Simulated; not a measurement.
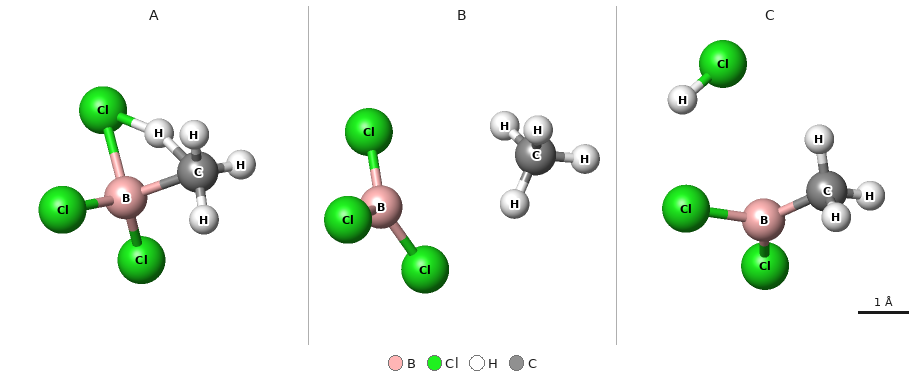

Three geometries of CH₄BCl₃: a saddle point and the two relaxed ends that it joins, in shuffled order. A ball-and-stick model, seen at a tilt. Sticks join atoms that are closer than about 1.2 times the sum of their covalent radii (a little more with hydrogen).

Stationary points at PBE0-D4/def2-TZVP, single-point energies with CAM-B3LYP-D4, CCSD(T)/CBS, CCSD(T) (def2-TZVPP where no basis is named). The energies are electronic, without zero-point or thermal terms, and both ends are the relaxed geometries reached downhill from the saddle, with any fragments still in contact. CCSD(T)/CBS stands for a frozen-core estimate: MP2 correlation extrapolated from def2-TZVPP and def2-QZVPP, CCSD(T) minus MP2 from the smaller set.

Identify the saddle point and describe the reaction.

Answer. Frame A is the saddle point. Counted by bonded pieces, B holds BCl₃ + CH₄ and C holds CH₃BCl₂ + HCl. From B over the saddle to C, bonds form: B–C (3.69 → 1.72 → 1.55 Å), Cl–H (3.27 → 1.55 → 1.28 Å). Bonds break: B–Cl (1.74 → 2.11 → 3.58 Å), C–H (1.09 → 1.40 → 3.75 Å). The saddle has one imaginary mode, 973i cm⁻¹. The end B keeps a soft imaginary mode of 43i cm⁻¹, so it isn't quite a minimum. The end C keeps a soft imaginary mode of 39i cm⁻¹, so it isn't quite a minimum. With CAM-B3LYP-D4 the barrier is 2.22 eV from B and 1.59 eV from C, and C lies 0.63 eV above B.

```
       level  barrier from B (eV)  barrier from C (eV)  C less B (eV)
CAM-B3LYP-D4                 2.22                 1.59           0.63
 CCSD(T)/CBS                 2.15                 1.51           0.64
     CCSD(T)                 2.22                 1.57           0.65
```

Limits of the set-up: the start holds two separate molecules, 3.1 Å apart at their closest, whose relative position is a soft coordinate.

Wall time of the runs with 9 atoms in the input, where recorded: CAM-B3LYP-D4/def2-TZVPP (3 runs), 3.2 to 4.2 s each; PBE0-D4/def2-TZVP vibrational analysis (3 runs), 2.1 to 2.3 min each; CCSD(T)/def2-TZVPP (3 runs), 2.2 to 2.4 min each. They ran on 4 threads of Arm Neoverse V1. Launch command: `dft run in.yaml --threads 4 --pin off --events-out ev --progress --plain --max-ram 9574MiB`. This isn't a like-for-like benchmark. The hosts were shared, so the times are rough. The program was a development build.
